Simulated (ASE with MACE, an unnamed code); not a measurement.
# Adsorption of trimethylaluminium on alpha-Al2O3(0001): energy and structure

How much energy does the adsorption of trimethylaluminium on alpha-Al2O3(0001) release or cost, and how far does that hang on the level of theory?

Calculated with the unnamed code: Kohn-Sham DFT, PBE+D3(BJ), PAW (set soft_2), plane waves; cutoff 420 eV, fermi-dirac smearing of 0.025 eV (for the slabs). Every cell is relaxed with this functional, then solved at fixed geometry with r2SCAN+D4, PBE+D3(BJ) on a denser mesh, PBE, RPBE+D3(BJ) and HSE06+D3(BJ). Cutoffs: 420 eV for PBE+D3(BJ), PBE, RPBE+D3(BJ) and HSE06+D3(BJ); 500 eV for r2SCAN+D4.

**The cells**

The cell holds 60 atoms: 24 Al and 36 O. Its edges and angles: a = 9.580 Å, b = 9.580 Å, c = 22.046 Å, α = 90.0°, β = 90.0°, γ = 120.0°. It derives from Al2O3 (alpha-Al2O3(0001)). The starting structure: Corundum (0001), 2 x 2 cells, Al-terminated on both faces (lattice constants typed as starting values near PBE's), about 15 Å of vacuum, lower atoms held. Vacuum lies along c. 24 atoms are held.

- Trimethylaluminium on alpha-Al2O3(0001): one whole molecule of trimethylaluminium lowered over a top site, eased by MACE.

Molecules sit alone in boxes of 15 to 16 Å, at Γ at every level, with a smearing of 0.01 eV.

The input of the single point on the relaxed bare surface:

```yaml
crystal:
  lattice:
    - [9.58, 0.0, 0.0]
    - [-4.79, 8.29652, 0.0]
    - [0.0, 0.0, 22.04645]
  atoms:
    - { symbol: Al, position: [0.0, 0.0, 0.13317] }
    - { symbol: Al, position: [0.33333, 0.16667, 0.23064] }
    - { symbol: Al, position: [1.0, 1.0, 0.27866] }
    - { symbol: Al, position: [0.33333, 0.16667, 0.08559] }
    [... 54 atom lines left out ...]
    - { symbol: O, position: [0.66661, 0.6739, 0.18198] }
    - { symbol: O, position: [0.8261, 0.99271, 0.18198] }
kpoints:
  mp_grid: { grid: [1, 1, 1] }
hamiltonian:
  xc: pbe
  dispersion: d3bj
scf:
  occupations: { method: fermi_dirac, width: 0.025 }
output:
  forces: true
  populations: true
  dos:
    method: { smearing: { sigma: 0.08 } }
    de: 0.1
    projected:
      site_lists:
        Al: [Al]
        O: [O]
        slab: [... 60 sites ...]
  eigenvalues: true
  write_density: true
  write_potential: true
  volumetric_format: npy
```

| cell | formula | k-mesh | relaxation steps | gain on relaxing (eV) | free energy, PBE+D3(BJ) (eV) | Kohn-Sham gap (eV) | time of its runs on this page |
| --- | --- | --- | --- | --- | --- | --- | --- |
| alpha-Al2O3(0001) | Al24O36 | 1×1×1 | 3 | 0.03 | -33412.564 | 5.13 | 2.8 min |
| trimethylaluminium on alpha-Al2O3(0001) | Al25H9C3O36 | 1×1×1 | 34 | 4.05 | -34851.510 | 4.54 | 6.8 min |
| trimethylaluminium | AlH9C3 | 1×1×1 | 5 | 0.04 | -1435.052 | 5.10 | 92 s |

The gap is that between the highest filled and lowest empty Kohn-Sham level; a dash marks none computed or no clear gap. Times come from shared hosts and are rough.

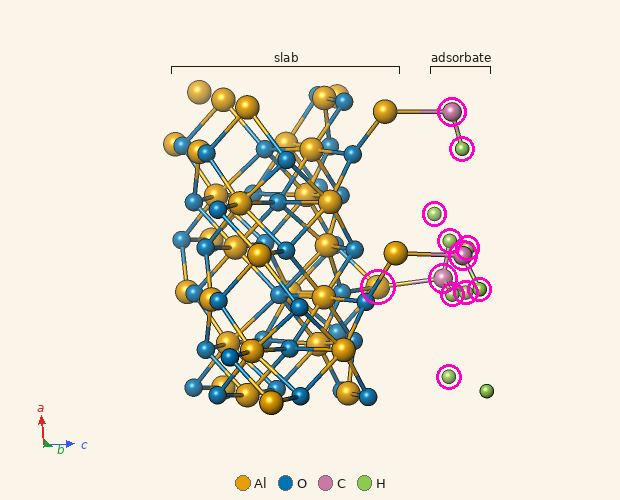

Trimethylaluminium on alpha-Al2O3(0001), relaxed; added atoms are ringed. Bonds to atoms that aren't drawn are left out. Some periodic images of atoms are drawn too.

**Reaction energies**

Products less reactants, from the free energies above and their like at the other levels, in eV; negative values release energy:

| change | PBE+D3(BJ) | r2SCAN+D4 | PBE+D3(BJ), denser mesh | PBE | RPBE+D3(BJ) | HSE06+D3(BJ) |
| --- | --- | --- | --- | --- | --- | --- |
| adsorption of trimethylaluminium | -3.89 | -3.95 | -3.89 | -3.16 | -4.38 | -4.07 |

Worked for the first row at PBE+D3(BJ): (-34851.510) − (-33412.564) − (-1435.052) = -3.894 eV (from unrounded energies).

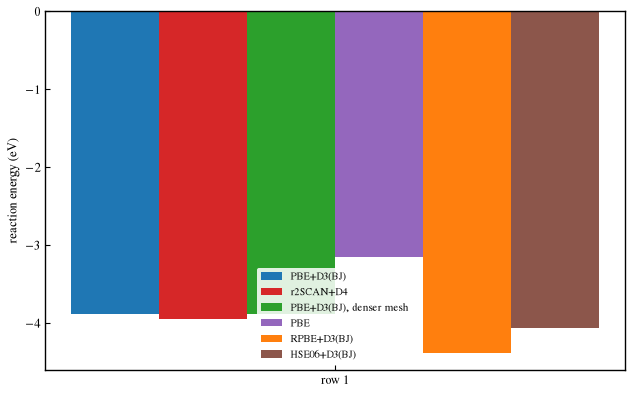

Reaction energies by row of the table and level of theory.

**What the relaxations did**

Bonds are pairs closer than 1.18 times the sum of covalent radii, pairs of two metal atoms left out; a bond counts as made or broken only if it crosses from under that bound to over 1.3 times, or back. All concern the added atoms.

| cell | bonds to the surface at the end | nearest contact (Å) | made in DFT | broken in DFT | largest move (Å) |
| --- | --- | --- | --- | --- | --- |
| trimethylaluminium on alpha-Al2O3(0001) | 3 Al–O and 2 Al–C | Al–O 1.84 | 2 Al–C and 2 Al–O | 2 Al–C | 2.94 |

**Findings**

The change releases 3.89 eV at PBE+D3(BJ). The molecule has lost 2 of its 12 bonds, so the adsorption is dissociative. A surface atom stands 0.8 Å from its place in the starting slab, so the energy holds a rearrangement of the surface too. At the same geometries the levels give -4.38 (RPBE+D3(BJ)) to -3.16 eV (PBE), the denser mesh leaves it within 0.01 eV and the D3 term supplies -0.73 eV of it. Bonds broke during the DFT relaxation of trimethylaluminium on alpha-Al2O3(0001), so its name describes the start, not the end.

Limits: These are static energies with no barriers, zero-point energy or heat. Where a gas molecule is taken up, its entropy is lost, which at room temperature and above is worth several tenths of an eV to over 1 eV a molecule and isn't counted. All slabs, the starting one too, were first eased by a machine-learned potential, and one starting arrangement a cell was relaxed; others may lie lower. Only one face is changed, and the cells carry no dipole correction. Levels with D3 or D4 differ in the size of their dispersion terms as well as in the functional. The reference for trimethylaluminium is the monomer, though the vapour holds dimers; counting from a dimer would weaken the binding by some tenths of an eV. In some runs the program notes that positions were snapped to a detected symmetry and the exchange-correlation potential is rough where the density is thin.

Measured cost of this study's runs, whether or not they are used above (Al2O3; Al25H9C3O36; AlH9C3, 13 to 73 atoms), on shared hosts:

| program | run | level | k-mesh | cutoff | hardware | runs | wall time |
| --- | --- | --- | --- | --- | --- | --- | --- |
| unnamed code | SCF | PBE+D3(BJ) | 1×1×1 to 2×2×1 | 420 eV | 4 threads of Arm Neoverse V2 | 4 | 3 to 27 s each |
| unnamed code | relaxation of atoms | PBE+D3(BJ) | 1×1×1 | 420 eV | 4 threads of Arm Neoverse V2 | 3 | 12 s to 3.4 min each |
| unnamed code | SCF and DOS | PBE+D3(BJ) | 1×1×1 | 420 eV | 4 threads of Arm Neoverse V2 | 3 | 4.2 to 14 s each |
| unnamed code | SCF | r2SCAN+D4 | 1×1×1 | 500 eV | 4 threads of Arm Neoverse V2 | 3 | 18 to 52 s each |
| unnamed code | SCF | PBE | 1×1×1 | 420 eV | 4 threads of Arm Neoverse V2 | 3 | 3 to 8.1 s each |
| unnamed code | SCF | RPBE+D3(BJ) | 1×1×1 | 420 eV | 4 threads of Arm Neoverse V2 | 3 | 3.1 to 8.2 s each |
| unnamed code | SCF | HSE06+D3(BJ) | 1×1×1 | 420 eV | 4 threads of Arm Neoverse V2 | 3 | 15 s to 1.9 min each |

[Logs are printed without paths, hosts, clocks, repeated set-up lines and the standing remarks that a program may print on its own settings, such as how far it seeks lower states.]

[Hosts, paths, dates, database ids (printed as entryN), source tags and the programs' standing remarks are cut or masked in the printed files.]
